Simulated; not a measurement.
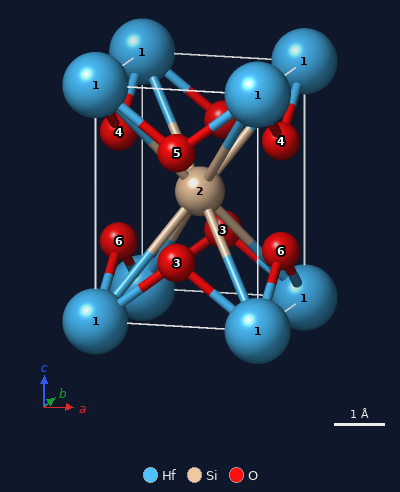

The structure (ball-and-stick view of the cell of the calculation, seen slightly off an axis; atoms are numbered from 1 in the order of the input).

Single-point calculation, with input and output: HfSiO$_{4}$

System: HfSiO$_{4}$ (6 atoms in the cell).
Method: DFT, PBE, plane waves, PAW.

The structure was made by a generator, so it may or may not be a known phase.

The input
```yaml
crystal:
  lattice:
    - [3.4370429825, 0.0, 0.0]
    - [0.0, 3.4370429825, 0.0]
    - [0.0, 0.0, 4.9175158598]
  atoms:
    - { symbol: Hf, position: [0.0, 0.0, 0.0], spin: 2.0 }
    - { symbol: Si, position: [0.5, 0.5, 0.5] }
    - { symbol: O, position: [0.5, 0.0, 0.2677156414] }
    - { symbol: O, position: [0.0, 0.5, 0.7322843586] }
    - { symbol: O, position: [0.5, 0.0, 0.7322843586] }
    - { symbol: O, position: [0.0, 0.5, 0.2677156414] }
basis:
  ecutwfc: 420
kpoints:
  mp_grid: { grid: [12, 12, 8] }
hamiltonian:
  xc: pbe
scf:
  occupations: { method: gaussian, width: 0.1 }
  max_iter: 50
output:
  forces: true
  eigenvalues: true
  stress: true
```

Machine: 1 thread of Intel Xeon @ 2.70GHz, 189 GiB of memory available, shared host.

Launched with:
```bash
dft run input.yaml --threads 1 --pin off --max-ram 2560MiB --backend cpu --events-out ev --progress --plain --runs-dir out
```

What the program printed
```
Error: inconsistent input (magnetization.spin_polarized): false but per-atom `spin:`, `per_species`, `initial_magnetization`, `magnetic_field`, or `spin_locking` is set
```

Outcome

| quantity | value |
| --- | --- |
| outcome | refused by the program |
| space group (tolerance 0.01 Å) | P4/mmm (123) |

Diagnosis

A setting was made wrong on purpose: a moment without spin polarisation (`magnetization` and `crystal.atoms[0].spin`). The program refused the input: “inconsistent input (magnetization.spin_polarized): false but per-atom `spin:`, `per_species`, `initial_magnetization`, `magnetic_field`, or `spin_locking` is set”

The run behind this (6 atoms in its input) lasted 0.03 s of wall time on one thread of Intel Xeon at 2.7 GHz. The machine was shared, so the time is rough. The program was a development build.
